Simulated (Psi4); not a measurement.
**ZnH2S (SMILES [SH][ZnH]): CAM-B3LYP/def2-SVPD**

Aim: the energy change on altering one bond length of ZnH2S at CAM-B3LYP/def2-SVPD, from 2 runs. 

The results are computed with Psi4 1.11.

2 further runs of the same task are left out: 1 that didn't finish, 1 set aside as unsound or not needed.

**1. The system as given**

ZnH2S has 4 atoms, charge 0, and is taken as a singlet. SMILES: `[SH][ZnH]`. The shape is that of a PBE0-D4/def2-TZVP optimisation.

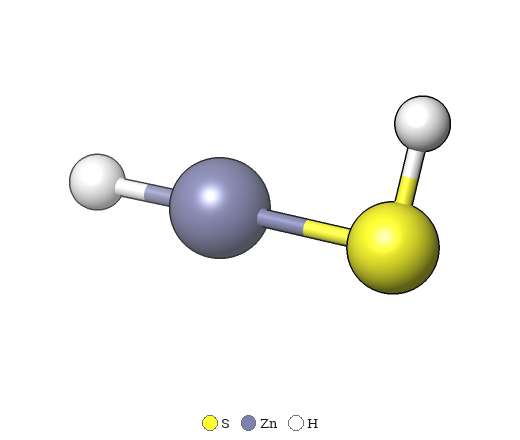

The structure, seen from a chosen angle (sulfur yellow, zinc blue, hydrogen white).

**2. The energy at CAM-B3LYP/def2-SVPD**

calc.in reads:

```
memory 1600 MB

molecule molecule1 {
  0 1
  S     -0.078900    -1.468800     0.308900
  Zn    -0.340600     0.563600    -0.412000
  H      1.019100    -1.144800     1.014800
  H     -0.544000     1.989700    -0.932000
  units angstrom
  symmetry c1
}

set basis def2-SVPD
set puream true
set e_convergence 1e-09
set d_convergence 1e-08
set scf_type pk
set dft_radial_points 99
set dft_spherical_points 590

e_tot, wfn = energy("cam-b3lyp", return_wfn=True)
oeprop(wfn, "MAYER_INDICES", "DIPOLE", "QUADRUPOLE")
print_variables()
```

Started as:

```
$ psi4 -i calc.in -o calc.out -n 1
```

calc.out:

```text
[...]
  Running in c1 symmetry.
[...]
  Nuclear repulsion =  142.095423397172056
[...]
  Multiplicity = 1
[...]
  Nalpha       = 24
  Nbeta        = 24
[...]
    Number of basis functions: 77
[...]
   @RKS iter   1: -2176.55463342865960   -1.40515e+00   3.02088e-02 DIIS/ADIIS
[...]
   @RKS iter  13: -2178.55602755054724   -1.36424e-12   2.79247e-09 DIIS
[...]
    Orbital Energies [Eh]
    ---------------------
    Doubly Occupied:
       1A   -347.386205     2A    -88.910541     3A    -42.341237
       4A    -37.336321     5A    -37.335771     6A    -37.334814
       7A     -8.004114     8A     -5.973406     9A     -5.969981
      10A     -5.965916    11A     -4.936286    12A     -3.330842
      13A     -3.329294    14A     -3.328085    15A     -0.794755
      16A     -0.614182    17A     -0.605299    18A     -0.603705
      19A     -0.603553    20A     -0.603552    21A     -0.460747
      22A     -0.413543    23A     -0.354565    24A     -0.317713
[...]
  @RKS Final Energy: -2178.55602755054724
   => Energetics <=
    Nuclear Repulsion Energy =            142.0954233971720555
    One-Electron Energy =               -3315.3459704959341252
    Two-Electron Energy =                1070.3358105959250679
    DFT Exchange-Correlation Energy =     -75.6412910477101263
    Empirical Dispersion Energy =           0.0000000000000000
    VV10 Nonlocal Energy =                  0.0000000000000000
    Total Energy =                      -2178.5560275505472418
[...]
 Multipole Moments:
 ------------------------------------------------------------------------------------
     Multipole            Electronic (a.u.)      Nuclear  (a.u.)        Total (a.u.)
 ------------------------------------------------------------------------------------
 L = 1.  Multiply by 2.5417464519 to convert [e a0] to [Debye]
 Dipole X            :         -1.1106626            1.2672240            0.1565614
 Dipole Y            :          2.0107015           -1.5254822            0.4852193
 Dipole Z            :         -1.3267544            1.3123578           -0.0143966
 Magnitude           :                                                    0.5100554
 L = 2.  Multiply by 1.3450342976 to convert [e a0^2] to [Debye ang]
 Quadrupole XX       :        -28.7564556            8.5721995          -20.1842561
 Quadrupole XY       :         27.1467169          -26.7217554            0.4249614
[...]
```

It took 14 s on 1 thread of Intel Xeon Platinum 8259CL at 2.50GHz (Skylake/Cascade Lake), shared host; peak memory 0.73 GiB.

**3. The distorted shape: energy and forces at CAM-B3LYP/def2-SVPD**

input.dat reads:

```
memory 1600 MB

molecule {
  0 1
  S
  Zn 1 R2
  H 1 R3 2 A3
  H 2 R4 3 A4 1 D4

  R2 = 2.172288
  R3 = 2.420899
  A3 = 92.70208
  R4 = 1.531513
  A4 = 134.26567
  D4 = 179.99664
  symmetry c1
}

set {
  basis def2-SVPD
  puream true
  e_convergence 1e-09
  d_convergence 1e-08
  scf_type pk
  dft_radial_points 99
  dft_spherical_points 590
}

E, wfn = gradient("cam-b3lyp", return_wfn=True)
oeprop(wfn, "DIPOLE", "MULLIKEN_CHARGES", "LOWDIN_CHARGES", title="CAM-B3LYP")
print_variables()
```

Started as:

```
$ psi4 input.dat output.dat -n 1
```

output.dat (excerpt; [...] marks lines left out):

```text
[...]
  Running in c1 symmetry.
[...]
  Nuclear repulsion =  137.965986047293569
[...]
  Multiplicity = 1
[...]
  Nalpha       = 24
  Nbeta        = 24
[...]
    Number of basis functions: 77
[...]
   @RKS iter   1: -2176.18471043884756   -1.34524e+00   3.06610e-02 ADIIS/DIIS
[...]
   @RKS iter  14: -2178.42115104448158   -2.27374e-11   6.65269e-09 DIIS
[...]
  @RKS Final Energy: -2178.42115104448158
   => Energetics <=
    Nuclear Repulsion Energy =            137.9659860472935691
    One-Electron Energy =               -3306.8195388464082498
    Two-Electron Energy =                1065.9512937979393428
    DFT Exchange-Correlation Energy =     -75.5188920433059394
    Empirical Dispersion Energy =           0.0000000000000000
    VV10 Nonlocal Energy =                  0.0000000000000000
    Total Energy =                      -2178.4211510444815758
[...]
  -Total Gradient:
     Atom            X                  Y                   Z
    ------   -----------------  -----------------  -----------------
       1        0.000000552298    -0.056505234212     0.008651016893
       2       -0.000001511967    -0.003869704399    -0.006004426861
       3        0.000000019154     0.059996862366    -0.005699246449
       4        0.000000940323     0.000378524001     0.003051550830
[...]
 Multipole Moments:
 ------------------------------------------------------------------------------------
     Multipole            Electronic (a.u.)      Nuclear  (a.u.)        Total (a.u.)
 ------------------------------------------------------------------------------------
 L = 1.  Multiply by 2.5417464519 to convert [e a0] to [Debye]
 Dipole X            :         -0.0000930            0.0000615           -0.0000315
 Dipole Y            :         -2.1421556            2.2898344            0.1476788
 Dipole Z            :          2.4997016           -2.0639316            0.4357700
 Magnitude           :                                                    0.4601136
[...]
  Mulliken Charges: (a.u.)
   Center  Symbol    Alpha    Beta     Spin     Total
       1     S     8.31452  8.31452  0.00000 -0.62905
       2    ZN    14.77368 14.77368  0.00000  0.45263
       3     H     0.44932  0.44932  0.00000  0.10136
[...]
```

It took 20 s on 1 thread of Intel Xeon Platinum 8259CL at 2.50GHz (Skylake/Cascade Lake), shared host; peak memory 0.71 GiB.

**4. Summary of results**

Level: CAM-B3LYP/def2-SVPD.

```
                                                         quantity           value
                                        first shape: total energy  -2178.55603 Eh
                                       first shape: dipole moment          1.30 D
                                         first shape: HOMO energy        -8.65 eV
                                         first shape: LUMO energy        -0.04 eV
                                       first shape: HOMO–LUMO gap         8.60 eV
                                    distorted shape: total energy  -2178.42115 Eh
                                   distorted shape: dipole moment          1.17 D
                                     distorted shape: HOMO energy        -8.75 eV
                                     distorted shape: LUMO energy        -3.34 eV
                                   distorted shape: HOMO–LUMO gap         5.40 eV
                        distorted shape: largest force on an atom      3.099 eV/Å
energy change with the S1–H3 bond stretched from 1.345 to 2.421 Å        3.670 eV
```

**Reading.** With the S1–H3 bond stretched from 1.345 to 2.421 Å the energy rises by 3.67 eV (85 kcal/mol). The first shape isn't relaxed at this level, so the change isn't measured from a minimum. A restricted reference can't describe the breaking bond well at this length.
